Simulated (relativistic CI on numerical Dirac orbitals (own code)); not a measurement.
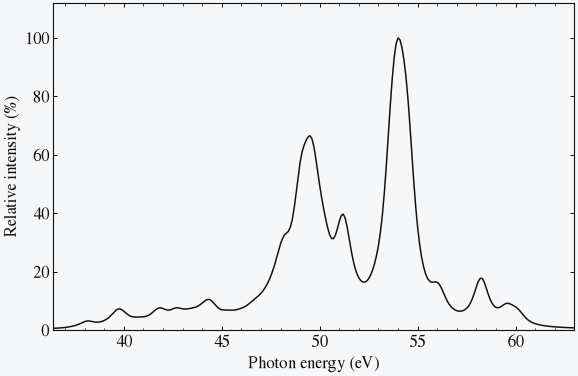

M₂,₃ X-ray absorption of V IV (V³⁺), [Ar] 3d², in a field of Oh symmetry with 10Dq = 30,050 cm⁻¹. Multiplet model: relativistic Dirac–Coulomb–Breit theory, one configuration a step, Slater integrals scaled by 0.8, 10 K, Voigt broadening (Lorentzian 0.8 eV, Gaussian 0.3 eV full widths), computed with a radial Dirac CI code.

Describe the spectrum.

The main maxima lie at 39.8 eV (7), 41.8 eV (8), 44.3 eV (11), 49.5 eV (67), 51.2 eV (40), 54.0 eV (100), 58.2 eV (18) and 59.6 eV (9), heights in % of the largest; the centroid is at 51.3 eV. The ground state has S = 1.00.

Limits of the model: free-ion energies, so absolute edge positions are off by a few eV from solids; core and valence shell share one n, so the strongest features autoionise and are far broader and can lie several eV off in experiment.
